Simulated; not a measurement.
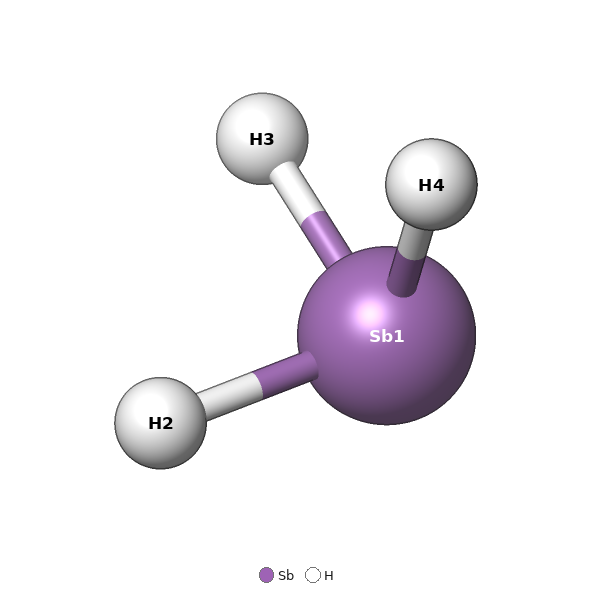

Atoms carry their numbers in the input. Computed geometry: PBE0-D4/def2-TZVP optimisation. No frequency run is at hand to confirm it as a minimum.

> What is the geometry at Sb1?

Sb1 has 3 neighbours (H2 at 1.71, H3 at 1.71, H4 at 1.71 Å); the arrangement is trigonal pyramidal.

The PBE0-D4/def2-TZVP relaxation behind this (4 atoms in its input) took 1.6 s of wall time on 4 threads of Arm Neoverse V1. The host was shared, so the time is rough. The program was a development build.
